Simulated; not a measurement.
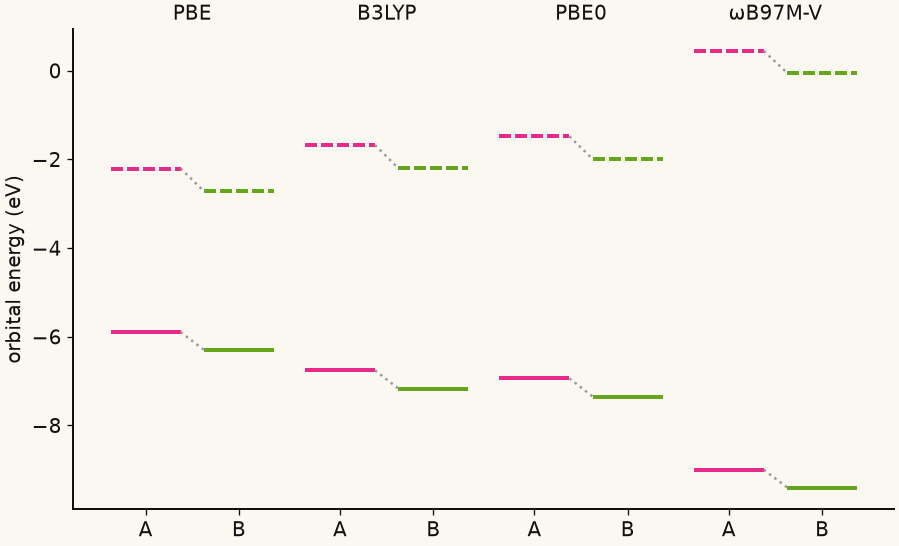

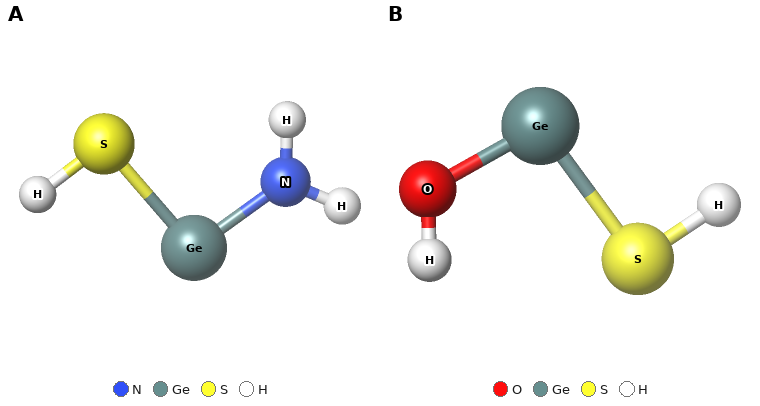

One change: A, GeNH₃S (SMILES [NH2][Ge][SH]), becomes B, GeH₂SO (SMILES [OH][Ge][SH]). NH₂ on Ge is replaced by OH. HOMO (solid) and LUMO (dashed) computed in def2-TZVPP at PBE0-D4/def2-TZVP geometries, both minima by their frequencies, gas phase. Empty levels above zero depend strongly on the basis.

> What does the change do to HOMO and LUMO?

PBE: the HOMO falls by 0.40 eV, the LUMO falls by 0.51 eV, and the separation goes from 3.69 to 3.58 eV. B3LYP: the HOMO falls by 0.41 eV, the LUMO falls by 0.52 eV, and the separation goes from 5.08 to 4.97 eV. PBE0: the HOMO falls by 0.41 eV, the LUMO falls by 0.51 eV, and the separation goes from 5.46 to 5.36 eV. ωB97M-V: the HOMO falls by 0.40 eV, the LUMO falls by 0.49 eV, and the separation goes from 9.44 to 9.35 eV.

> Do the functionals agree on the effect?

They agree on the direction for both levels; the HOMO shift lies between −0.41 and −0.40 eV and the LUMO shift between −0.52 and −0.49 eV, while the separations themselves differ by up to 5.8 eV between functionals.
